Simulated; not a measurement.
Consider C$_{3}$H$_{3}$FO$_{3}$ (SMILES O=C1OCC(F)O1).

```xyz
10

O    -2.4623   -0.6934   -0.8029
C    -1.3678   -0.4186   -0.4579
O    -0.5955   -1.1496    0.3642
C     0.6912   -0.5624    0.4608
C     0.4930    0.8185   -0.1411
F     0.3278    1.7527    0.8416
O    -0.6886    0.6967   -0.8593
H     0.9907   -0.5053    1.5062
H     1.4080   -1.1588   -0.1079
H     1.2868    1.1690   -0.8007
```

Geometry: PBE0-D4/def2-TZVP.

All numbers below come from RKS PBE0-D4/def2-TZVPP.

Predict the electron density and electron localisation function between the atoms.

Answer. C–O (1.18 Å): ρ is about 3.7 e/Å³ halfway; the ELF peaks at about 0.85 between the atoms; a multiple bond.
C–C (1.52 Å): the density is about 1.8 e/Å³ at the midpoint; the ELF peaks at about 1 between the atoms, as expected for localised, covalent bonding.
C–O (1.34 Å): the density is about 2.5 e/Å³ at the midpoint, with its minimum of 2.1 e/Å³ about 0.5 Å from C; the ELF peaks at about 0.90 between the atoms: a shared but strongly polarised pair.

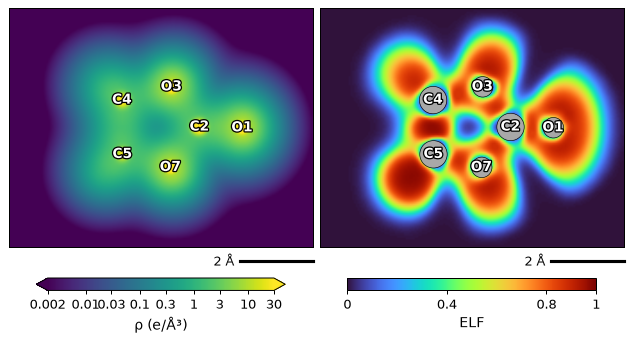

Computed electron density and electron localisation function on the plane of atoms O1, C2 and O3, in this order. Grey discs cover the atomic cores in the ELF map. 

Time and hardware: the PBE0-D4/def2-TZVPP single point behind this (10 atoms in its input) needed 3.1 s of wall time on 4 threads of Arm Neoverse V1. Command: `dft run in.yaml --threads 4 --pin off --events-out ev --progress --plain --max-ram 10444MiB`. The host was shared with other jobs. The program was a development build.
